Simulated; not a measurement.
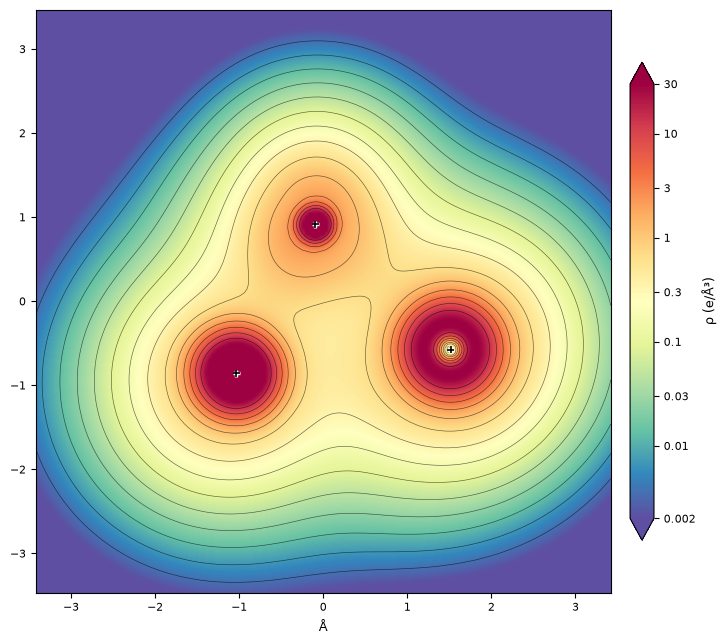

The electron density on a plane through atoms (crosses mark nuclei in the plane).

Method: isolated molecule in a Gaussian basis; Kohn-Sham density functional theory, functional PBE0.

Candidates:
A. C2H6FGe (charge +1)
B. C2H5GeO (doublet)
C. CH2GeTeZn

### Which candidate gave the map?

Candidate C: CH2GeTeZn on the plane of atoms C1, Te3 and Ge2, which holds C, Ge and Te. C–Ge (2.01 Å): the density is about 0.77 e/Å³ at the midpoint. C–Te (2.19 Å): the density is about 0.7 e/Å³ at the midpoint.

Cost: 3 timed runs behind this (inputs of 6 to 10 atoms) took 14 to 25 s of wall time each, on 2 threads of Intel Xeon at 2.5 GHz (Skylake/Cascade Lake). The hosts were shared with other jobs. The program was a development build.
